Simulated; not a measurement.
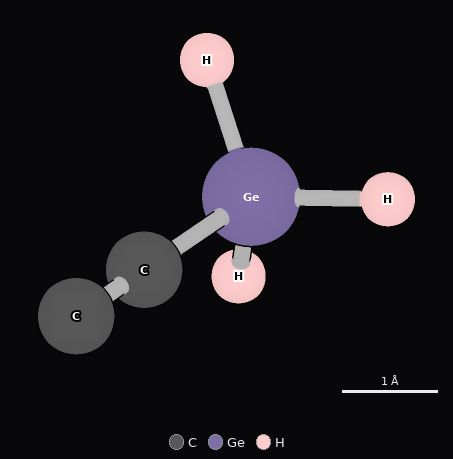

*The starting structure (ball-and-stick view, seen at a tilt). Sticks mark near contacts.*

Bond lengths as drawn: C–C 1.21 Å, C–Ge 1.90 Å and Ge–H 1.53 Å.

# Geometry relaxation of C2H3Ge

C2H3Ge, multiplicity 2, SMILES [C]#[C][GeH3], computed with HF/STO-3G, UHF.

The geometry comes from this level: PBE0-D4/def2-TZVP.

### What the program printed
```
The last accepted step is kept in runs//last_step.txt (removed where the run ends without a failure and the disk answers)
Functional definition: HF
  name "HF"
  exchange = exact_x
  correlation = 0
386 factors; integrals over basis functions are off by at most 1.1e-5 eV
mean field evaluation 1: about -57907.8400 eV, gradient 9.9e0 eV
mean field evaluation 2: about -57907.8319 eV, gradient 9.8e0 eV
mean field evaluation 4: about -57909.4621 eV, gradient 3.6e0 eV
mean field evaluation 8: about -57910.1019 eV, gradient 1.3e0 eV
mean field evaluation 16: about -57910.2575 eV, gradient 2.5e-4 eV
mean field evaluation 32: about -57905.3716 eV, gradient 1.6e1 eV
mean field evaluation 64: about -57897.2054 eV, gradient 1.9e1 eV
mean field evaluation 96: about -57890.7755 eV, gradient 1.3e1 eV
mean field evaluation 128: about -57910.2575 eV, gradient 3.7e-4 eV
mean field -57910.25752199 eV, -2128.1627109509 hartree, gradient 2.6e-5 eV, S^2 1.294668; 3 other end points of the search recorded, 0 dependent functions left out
the calculation of the forces begins
reference -57910.25752199 eV, -2128.1627109509 hartree; 24, 23 occupied and 7, 8 virtual orbitals, 386 factors
relax step   1: F+E_penalty+E_count = -57910.25752199 eV  Δ(F+E_penalty+E_count) = +0.000e0 eV  max|allowed force component| = 2.311e0 eV/Å  Δτ_max = 0.0000 Å  (191 SCF iters, accepted)
these checks for a lower state are left out or cut short: starts, cluster_reference, orbital_swaps, neighbouring_geometries, increment
386 factors; integrals over basis functions are off by at most 1.0e-5 eV
mean field -57910.61241672 eV, -2128.1757530914 hartree, gradient 1.7e-5 eV, S^2 1.355624; 0 other end points of the search recorded, 0 dependent functions left out
the calculation of the forces begins
reference -57910.61241672 eV, -2128.1757530914 hartree; 24, 23 occupied and 7, 8 virtual orbitals, 386 factors
relax step   2: F+E_penalty+E_count = -57910.61241672 eV  Δ(F+E_penalty+E_count) = -3.549e-1 eV  max|allowed force component| = 6.686e-1 eV/Å  Δτ_max = 0.1055 Å  (38 SCF iters, accepted)
these checks for a lower state are left out or cut short: starts, cluster_reference, orbital_swaps, neighbouring_geometries, increment
386 factors; integrals over basis functions are off by at most 1.2e-5 eV
mean field -57910.62129694 eV, -2128.1760794335 hartree, gradient 1.7e-5 eV, S^2 1.368988; 0 other end points of the search recorded, 0 dependent functions left out
the calculation of the forces begins
reference -57910.62129694 eV, -2128.1760794335 hartree; 24, 23 occupied and 7, 8 virtual orbitals, 386 factors
relax step   3: F+E_penalty+E_count = -57910.62129694 eV  Δ(F+E_penalty+E_count) = -8.880e-3 eV  max|allowed force component| = 1.556e-1 eV/Å  Δτ_max = 0.0292 Å  (31 SCF iters, accepted)
these checks for a lower state are left out or cut short: starts, cluster_reference, orbital_swaps, neighbouring_geometries, increment
386 factors; integrals over basis functions are off by at most 1.1e-5 eV
mean field -57910.62234969 eV, -2128.1761181213 hartree, gradient 1.7e-5 eV, S^2 1.372427; 0 other end points of the search recorded, 0 dependent functions left out
the calculation of the forces begins
reference -57910.62234969 eV, -2128.1761181213 hartree; 24, 23 occupied and 7, 8 virtual orbitals, 386 factors
relax step   4: F+E_penalty+E_count = -57910.62234969 eV  Δ(F+E_penalty+E_count) = -1.053e-3 eV  max|allowed force component| = 5.027e-2 eV/Å  Δτ_max = 0.0066 Å  (32 SCF iters, accepted)
these checks for a lower state are left out or cut short: starts, cluster_reference, orbital_swaps, neighbouring_geometries, increment
386 factors; integrals over basis functions are off by at most 1.1e-5 eV
mean field evaluation 160: about -57910.6224 eV, gradient 1.7e-5 eV
mean field -57910.62237233 eV, -2128.1761189535 hartree, gradient 1.7e-5 eV, S^2 1.365740; 0 other end points of the search recorded, 0 dependent functions left out
the calculation of the forces begins
reference -57910.62237233 eV, -2128.1761189535 hartree; 24, 23 occupied and 7, 8 virtual orbitals, 386 factors
relax step   5: F+E_penalty+E_count = -57910.62237233 eV  Δ(F+E_penalty+E_count) = -2.264e-5 eV  max|allowed force component| = 5.599e-2 eV/Å  Δτ_max = 0.0015 Å  (31 SCF iters, accepted)
these checks for a lower state are left out or cut short: starts, cluster_reference, orbital_swaps, neighbouring_geometries, increment
386 factors; integrals over basis functions are off by at most 1.1e-5 eV
mean field -57910.62241069 eV, -2128.1761203633 hartree, gradient 1.7e-5 eV, S^2 1.370029; 0 other end points of the search recorded, 0 dependent functions left out
the calculation of the forces begins
reference -57910.62241069 eV, -2128.1761203633 hartree; 24, 23 occupied and 7, 8 virtual orbitals, 386 factors
relax step   6: F+E_penalty+E_count = -57910.62241069 eV  Δ(F+E_penalty+E_count) = -3.836e-5 eV  max|allowed force component| = 9.466e-4 eV/Å  Δτ_max = 0.0011 Å  (33 SCF iters, accepted)
386 factors; integrals over basis functions are off by at most 1.1e-5 eV
mean field evaluation 192: about -57909.3079 eV, gradient 2.4e-3 eV
mean field evaluation 224: about -57909.7651 eV, gradient 1.5e0 eV
mean field evaluation 256: about -57909.3196 eV, gradient 1.3e-1 eV
mean field evaluation 288: about -57905.8557 eV, gradient 1.3e1 eV
```

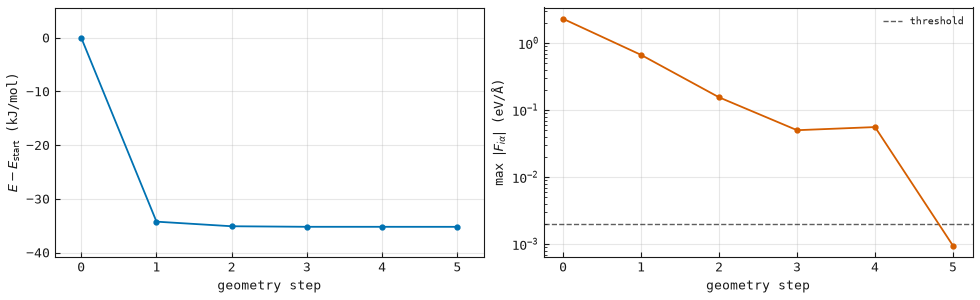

*Progress of the relaxation, step by step (the first geometry is step 0 here and step 1 in the log).*

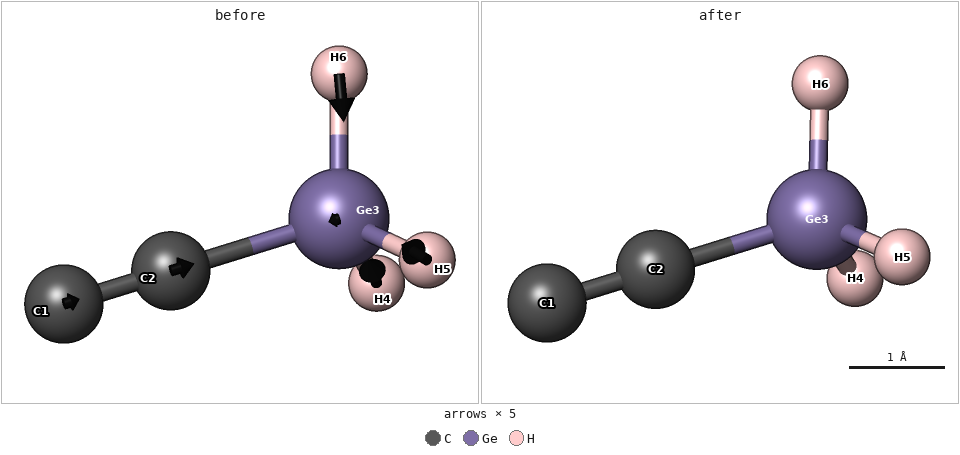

*Before (left) and after (right) the relaxation, at one scale (ball-and-stick view, seen at a tilt). The black arrows give the displacements, magnified 5 times.*

After 5 geometry steps the energy has fallen by 35.2 kJ/mol. The largest force component goes from 2.3 to 0.00095 eV/Å. The largest moves after the best rigid fit, 0.10 Å, are those of H4, H5 and H6. By element the largest moves are H 0.10 Å, C 0.05 Å, Ge 0.02 Å. Among the contacts that change: Ge3–H4 1.532 → 1.437 Å, C2–Ge3 1.905 → 1.827 Å, C1–C2 1.211 → 1.229 Å. (Atoms are counted from 1 in the order of the input.)

```
mean field -57910.62241069 eV, -2128.1761203633 hartree, gradient 1.7e-5 eV, S^2 1.370029; 3 other end points of the search recorded, 0 dependent functions left out
the calculation of the forces begins
reference -57910.62241069 eV, -2128.1761203633 hartree; 24, 23 occupied and 7, 8 virtual orbitals, 386 factors
Total energy: -57910.62241069 eV, -2128.1761203633 hartree
Atom 0 at     1.047615    -1.964882     1.111028 Å, force     0.000495    -0.000947     0.000699 eV/Å
Atom 1 at     0.532230    -0.997001     0.557063 Å, force     0.000055    -0.000077    -0.000203 eV/Å
Atom 2 at    -0.234010     0.442014    -0.266868 Å, force    -0.000351     0.000656    -0.000291 eV/Å
Atom 3 at    -1.401179     0.014232    -0.988433 Å, force     0.000103     0.000267     0.000018 eV/Å
Atom 4 at     0.708152     1.027007    -1.181224 Å, force    -0.000271     0.000091     0.000052 eV/Å
Atom 5 at    -0.610609     1.414630     0.722134 Å, force    -0.000030     0.000009    -0.000274 eV/Å
Dipole moment:    -0.042463     0.079748    -0.045672 e Å
```

### Trajectory as extended XYZ (Å, eV, eV/Å), 6 frames, from step=1 to step=6
```
6
Properties=species:S:1:pos:R:3:forces:R:3 step=1 energy=-57910.25752
C     1.0630   -1.9937    1.1272    0.5907  -1.1092   0.6349
C     0.5548   -1.0394    0.5816   -1.2309   2.3113  -1.3235
Ge   -0.2442    0.4611   -0.2777    0.0040  -0.0073   0.0036
H    -1.4821   -0.0281   -1.0359    1.5326   0.7006   0.9195
H     0.7837    1.0597   -1.2429   -1.3490  -0.6826   1.1824
H    -0.6330    1.4764    0.8014    0.4525  -1.2127  -1.4169
6
Properties=species:S:1:pos:R:3:forces:R:3 step=2 energy=-57910.61242
C     1.0567   -1.9819    1.1205    0.1165  -0.2189   0.1257
C     0.5427   -1.0166    0.5685   -0.3559   0.6686  -0.3837
Ge   -0.2347    0.4434   -0.2676    0.1330  -0.2500   0.1436
H    -1.4040    0.0287   -0.9933    0.0225  -0.0774   0.0312
H     0.6980    1.0380   -1.1855    0.0506  -0.0639   0.0289
H    -0.6163    1.4244    0.7111    0.0332  -0.0585   0.0542
6
Properties=species:S:1:pos:R:3:forces:R:3 step=3 energy=-57910.62130
C     1.0458   -1.9615    1.1089    0.0037  -0.0070   0.0045
C     0.5304   -0.9936    0.5553   -0.0128   0.0240  -0.0145
Ge   -0.2372    0.4479   -0.2702    0.0829  -0.1556   0.0894
H    -1.4006    0.0085   -0.9869   -0.0362   0.0365  -0.0325
H     0.7125    1.0231   -1.1800   -0.0109   0.0487  -0.0349
H    -0.6087    1.4116    0.7266   -0.0267   0.0533  -0.0120
6
Properties=species:S:1:pos:R:3:forces:R:3 step=4 energy=-57910.62235
C     1.0472   -1.9640    1.1105   -0.0170   0.0320  -0.0180
C     0.5315   -0.9957    0.5564    0.0268  -0.0503   0.0283
Ge   -0.2344    0.4428   -0.2673    0.0017  -0.0032   0.0020
H    -1.4013    0.0127   -0.9882    0.0016   0.0117  -0.0013
H     0.7095    1.0261   -1.1811   -0.0102   0.0060  -0.0002
H    -0.6102    1.4141    0.7235   -0.0028   0.0038  -0.0108
6
Properties=species:S:1:pos:R:3:forces:R:3 step=5 energy=-57910.62237
C     1.0471   -1.9640    1.1106    0.0298  -0.0560   0.0322
C     0.5322   -0.9969    0.5570   -0.0250   0.0470  -0.0271
Ge   -0.2338    0.4417   -0.2667   -0.0051   0.0096  -0.0054
H    -1.4011    0.0140   -0.9883    0.0011   0.0006   0.0006
H     0.7083    1.0268   -1.1811   -0.0010  -0.0004   0.0008
H    -0.6105    1.4144    0.7223    0.0003  -0.0008  -0.0011
6
Properties=species:S:1:pos:R:3:forces:R:3 step=6 energy=-57910.62241
C     1.0476   -1.9649    1.1110    0.0005  -0.0009   0.0007
C     0.5322   -0.9970    0.5571    0.0001  -0.0001  -0.0002
Ge   -0.2340    0.4420   -0.2669   -0.0004   0.0007  -0.0003
H    -1.4012    0.0142   -0.9884    0.0001   0.0003   0.0000
H     0.7082    1.0270   -1.1812   -0.0003   0.0001   0.0001
H    -0.6106    1.4146    0.7221    0.0000   0.0000  -0.0003
```

The run was set up as follows.

### Input file
```yaml
crystal:
  periodic: [false, false, false]
  atoms:
    - symbol: C
      position_ang: [1.063000, -1.993700, 1.127200]
    - symbol: C
      position_ang: [0.554800, -1.039400, 0.581600]
    - symbol: Ge
      position_ang: [-0.244200, 0.461100, -0.277700]
    - symbol: H
      position_ang: [-1.482100, -0.028100, -1.035900]
    - symbol: H
      position_ang: [0.783700, 1.059700, -1.242900]
    - symbol: H
      position_ang: [-0.633000, 1.476400, 0.801400]
basis:
  gaussian:
    orbitals: STO-3G
magnetization:
  spin_polarized: true
  initial_magnetization: 1
hamiltonian:
  xc: hf
relax:
  f_tol: 0.002
output: {orbitals: {seedname: orbitals}}
```

Launch command:
```bash
dft run molecule.yaml --threads 1 --pin off --max-ram 3480MiB --events-out events.jsonl --progress --plain --runs-dir runs
```

### Results in brief

```csv
quantity,value
outcome,converged
total energy,−2128.176120 hartree
basis functions,31
largest force,0.001 eV/Å
⟨S²⟩,1.370
SCF solution under orbital rotations,stable
HOMO (either spin),−8.96 eV
LUMO (either spin),6.00 eV
dipole moment,0.49 D
hardware,"1 thread of Arm Neoverse V2, 112 GiB of memory available, shared host"
wall time,4.5 s
peak memory,0.091 GiB
```

### Remarks

⟨S²⟩ is 1.37 against 0.75 for a pure state: the solution is spin-contaminated.
